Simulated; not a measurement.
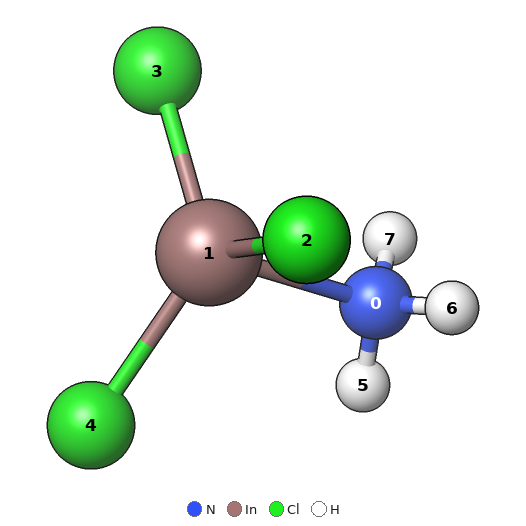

Starting geometry of the run. Atoms are numbered from 0, in the order of the input.

Input:

```yaml
crystal:
  periodic: [false, false, false]
  atoms:
    - {symbol: N, position_ang: [-0.794327, -0.189641, 0.771020]}
    - {symbol: In, position_ang: [0.828722, 0.177865, -0.795890]}
    - {symbol: Cl, position_ang: [2.447945, -1.256494, 0.063502]}
    - {symbol: Cl, position_ang: [-0.360782, -0.515139, -2.672783]}
    - {symbol: Cl, position_ang: [1.103120, 2.464458, -0.458107]}
    - {symbol: H, position_ang: [-1.024034, 0.676000, 1.248722]}
    - {symbol: H, position_ang: [-0.474128, -0.864586, 1.458218]}
    - {symbol: H, position_ang: [-1.634417, -0.549562, 0.329420]}
basis:
  gaussian: {orbitals: def2-SVP}
hamiltonian: {xc: {name: BLYP}}
md: {timestep: 1 fs, n_steps: 30, ensemble: nve, temperature: 300, initial_velocities: maxwell_boltzmann, seed: 370}
```

It was started with:

```sh
dft run in.yaml --threads 4 --pin off --events-out ev --progress --plain --max-ram 10444MiB
```

Output (its end):

```
mean field -44270.36585203 eV, -1626.9059375302 hartree, gradient 1.6e-5 eV, S^2 0.000000; 1 other end points of the search recorded, 0 dependent functions left out
the calculation of the forces begins
reference -44270.36623290 eV, -1626.9059515270 hartree; 41, 41 occupied and 68, 68 virtual orbitals, 1247 factors
md step    30: t =    30.00 fs  T =   302.9 K  F+E_penalty+E_count = -44270.36585203 eV  E_kin = 0.234922 eV  conserved = -44270.13092961 eV  (28 SCF iters)
Total energy: -44270.36623290 eV, -1626.9059515270 hartree
Atom 0 at    -0.855393    -0.285892     0.772775 Å, force     1.636046    -0.413981     0.340784 eV/Å
Atom 1 at     0.842014     0.227338    -0.762116 Å, force    -0.402166    -0.948859    -0.896420 eV/Å
Atom 2 at     2.465003    -1.343394     0.052092 Å, force    -0.023438     0.085667     0.027708 eV/Å
Atom 3 at    -0.416810    -0.608957    -2.755644 Å, force     0.425632     0.357343     0.748199 eV/Å
Atom 4 at     1.128202     2.535989    -0.472059 Å, force     0.056843     0.515221     0.079364 eV/Å
Atom 5 at    -1.205978     0.508253     1.278294 Å, force    -0.331465     0.850697     0.669710 eV/Å
Atom 6 at    -0.501279    -1.005245     1.426046 Å, force     0.005151     0.228356     0.039812 eV/Å
Atom 7 at    -1.602363    -0.699058     0.266632 Å, force    -1.366603    -0.674445    -1.009157 eV/Å
Dipole moment:    -0.851378    -0.124736     0.955912 e Å
```

Self-consistency was reached.

The run behind this (8 atoms in its input) took 2.9 min on 4 threads of Intel Xeon at 2.5 GHz. The host was shared, so the time is rough. The program was a development build.
